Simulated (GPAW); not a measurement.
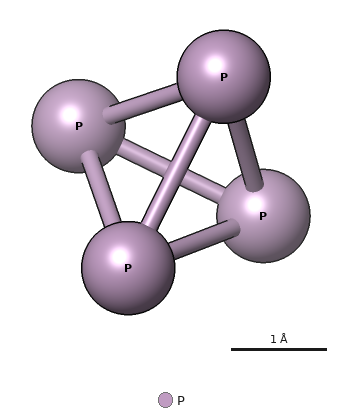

*The input geometry (ball-and-stick view, seen at a tilt).*

Bond lengths as drawn: P–P 2.16 to 2.28 Å.

Run report: P4, geometry relaxation

System: P4, SMILES p12p3p1p23.
Method: optB88-vdW/real-space grid, RKS, scalar-relativistic datasets (GPAW 26.7.0).

The atoms were displaced at random from an optimised geometry.

## The input (mol_relax.py)
```python
import numpy as np
from ase import Atoms
from ase.io import write
from ase.optimize import LBFGSLineSearch
from ase.units import Bohr
from gpaw import GPAW

positions_bohr = np.array(
              [[ -1.241645,  -0.329217,   2.121136],
               [  2.632419,   0.193015,   0.671501],
               [ -0.318640,  -2.113891,  -1.440345],
               [ -0.701455,   2.072542,  -1.185605]])
system = Atoms(["P", "P", "P", "P"], positions=positions_bohr * Bohr)
system.center(vacuum=4.5)

gpaw_calc = GPAW(mode="fd",
                 xc={"name": "optB88-vdW", "backend": "libvdwxc"},
                 legacy_gpaw=True,
                 maxiter=100,
                 symmetry="off",
                 occupations={"name": "fermi-dirac", "width": 0.02},
                 h=0.2,
                 txt="mol.txt")
system.calc = gpaw_calc

opt = LBFGSLineSearch(system, trajectory="mol.traj")
converged = opt.run(fmax=0.02, steps=60)
print("Converged:", converged)
print(f"Final energy = {system.get_potential_energy():.5f} eV")
print(f"r(P1-P0) = {system.get_distance(1, 0):.4f} Ang")
print(f"r(P2-P1)                {system.get_distance(2, 1):.4f} Ang")
write("relaxed.xyz", system)
```

Launch command:
```bash
python mol_relax.py > mol_relax.log
```

## What the program printed
```
Step     Time          Energy          fmax
LBFGSLineSearch:    0 00:00:00      -56.021038        1.133700
LBFGSLineSearch:    1 00:00:52      -56.070007        0.235165
LBFGSLineSearch:    2 00:01:32      -56.072255        0.065605
LBFGSLineSearch:    3 00:02:05      -56.072440        0.048400
LBFGSLineSearch:    4 00:02:35      -56.072547        0.027093
LBFGSLineSearch:    5 00:03:03      -56.072600        0.029427
LBFGSLineSearch:    6 00:03:37      -56.072821        0.055938
LBFGSLineSearch:    7 00:04:16      -56.073038        0.083074
LBFGSLineSearch:    8 00:04:52      -56.073342        0.024662
LBFGSLineSearch:    9 00:05:13      -56.073425        0.006816
Converged: True
Final energy = -56.07342 eV
r(P1-P0) = 2.2208 Ang
r(P2-P1)                2.2207 Ang
```

## Trajectory as extended XYZ (Å, eV, eV/Å), 10 frames, from step=0 to step=9
```
4
Properties=species:S:1:pos:R:3:forces:R:3 step=0 energy=-56.02104
P     4.5000    5.4444    6.3847   -0.3895   0.0500   1.0635
P     6.5501    5.7208    5.6175   -0.4663  -0.1756  -0.4847
P     4.9884    4.5000    4.5000    0.5635   0.0951  -0.3682
P     4.7859    6.7154    4.6348    0.2995   0.0234  -0.2115
4
Properties=species:S:1:pos:R:3:forces:R:3 step=1 energy=-56.07001
P     4.4836    5.4465    6.4295    0.0497   0.0532  -0.1174
P     6.5304    5.7134    5.5971   -0.1878  -0.0971  -0.1030
P     5.0122    4.5040    4.4845    0.0898   0.1738   0.1294
P     4.7985    6.7164    4.6259    0.0095  -0.1204   0.0955
4
Properties=species:S:1:pos:R:3:forces:R:3 step=2 energy=-56.07226
P     4.4842    5.4482    6.4284   -0.0151   0.0275  -0.0225
P     6.5239    5.7101    5.5930    0.0324  -0.0403  -0.0076
P     5.0161    4.5093    4.4875    0.0005  -0.0020   0.0179
P     4.7994    6.7129    4.6282   -0.0566   0.0287   0.0167
4
Properties=species:S:1:pos:R:3:forces:R:3 step=3 energy=-56.07244
P     4.4842    5.4492    6.4260   -0.0247   0.0184   0.0374
P     6.5255    5.7087    5.5932   -0.0074  -0.0174  -0.0249
P     5.0154    4.5093    4.4888    0.0054  -0.0026  -0.0101
P     4.7969    6.7138    4.6293   -0.0122   0.0161   0.0050
4
Properties=species:S:1:pos:R:3:forces:R:3 step=4 energy=-56.07255
P     4.4829    5.4504    6.4276   -0.0004   0.0104   0.0000
P     6.5249    5.7072    5.5917   -0.0066   0.0042  -0.0009
P     5.0164    4.5097    4.4886   -0.0270  -0.0012  -0.0011
P     4.7960    6.7145    4.6296   -0.0061   0.0022   0.0119
4
Properties=species:S:1:pos:R:3:forces:R:3 step=5 energy=-56.07260
P     4.4824    5.4519    6.4272   -0.0008  -0.0025   0.0210
P     6.5250    5.7065    5.5912   -0.0271   0.0079  -0.0084
P     5.0144    4.5096    4.4890   -0.0249   0.0123  -0.0004
P     4.7942    6.7153    4.6310    0.0109  -0.0031  -0.0022
4
Properties=species:S:1:pos:R:3:forces:R:3 step=6 energy=-56.07282
P     4.4804    5.4569    6.4301    0.0009  -0.0382   0.0246
P     6.5212    5.7056    5.5883   -0.0195  -0.0076  -0.0007
P     5.0052    4.5104    4.4890   -0.0265   0.0410   0.0274
P     4.7906    6.7174    4.6353    0.0010   0.0143  -0.0450
4
Properties=species:S:1:pos:R:3:forces:R:3 step=7 energy=-56.07304
P     4.4776    5.4620    6.4360    0.0012  -0.0512  -0.0045
P     6.5140    5.7049    5.5842    0.0182  -0.0347   0.0157
P     4.9901    4.5135    4.4898   -0.0101   0.0458   0.0551
P     4.7865    6.7206    4.6394   -0.0328   0.0385  -0.0659
4
Properties=species:S:1:pos:R:3:forces:R:3 step=8 energy=-56.07334
P     4.4784    5.4586    6.4355   -0.0072   0.0007  -0.0084
P     6.5149    5.7044    5.5854    0.0131  -0.0098   0.0086
P     4.9920    4.5151    4.4915   -0.0140  -0.0025   0.0031
P     4.7870    6.7209    4.6358   -0.0200   0.0142  -0.0026
4
Properties=species:S:1:pos:R:3:forces:R:3 step=9 energy=-56.07342
P     4.4768    5.4612    6.4374   -0.0050   0.0002  -0.0029
P     6.5126    5.7029    5.5836   -0.0034  -0.0030   0.0051
P     4.9845    4.5169    4.4929    0.0015  -0.0020  -0.0029
P     4.7834    6.7235    4.6376   -0.0013   0.0006  -0.0028
```

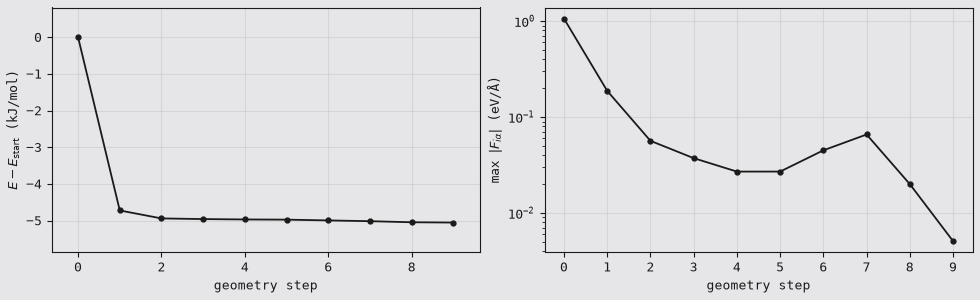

*Progress of the relaxation, step by step (steps are counted from 0).*

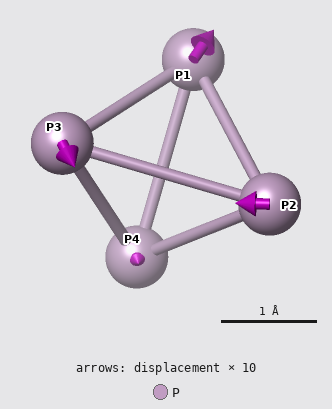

*The starting structure with the displacements as pink arrows, magnified 10 times (ball-and-stick view, seen at a tilt). The two geometries are laid on each other by the best rigid fit.*

The largest move after the best rigid fit is that of P1, 0.046 Å. Among the contacts that change: P1–P3 2.164 → 2.220 Å, P2–P3 2.275 → 2.221 Å, P1–P4 2.182 → 2.220 Å, P2–P4 2.251 → 2.220 Å. Among the angles that change: P2–P1–P3 62.7° → 60.0°, P1–P2–P3 57.7° → 60.0°. The energy falls by 5.05 kJ/mol in 9 geometry steps. The largest force component goes from 1.1 to 0.0051 eV/Å. (Atoms are counted from 1 in the order of the input.)

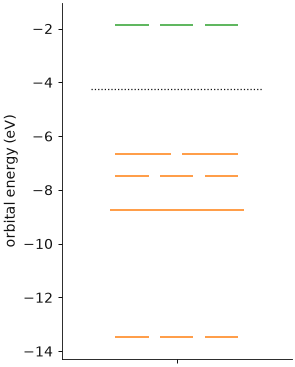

*Orbital energies near the frontier; the dotted line parts filled from empty levels, and levels within 0.02 eV of each other stand side by side.*

Highest filled −6.66 eV, lowest empty −1.85 eV, 4.81 eV apart.

## Results in brief

```json
{"quantity": "outcome", "value": "converged"}
{"quantity": "energy relative to the program's reference atoms", "value": "−56.0734 eV"}
{"quantity": "largest force", "value": "0.007 eV/Å"}
{"quantity": "HOMO", "value": "−6.66 eV"}
{"quantity": "LUMO", "value": "−1.85 eV"}
{"quantity": "dipole moment", "value": "0.00 D"}
{"quantity": "hardware", "value": "1 thread of Arm Neoverse V2, 24 GiB of memory available, shared host"}
{"quantity": "wall time", "value": "5.9 min"}
{"quantity": "peak memory", "value": "0.71 GiB"}
```
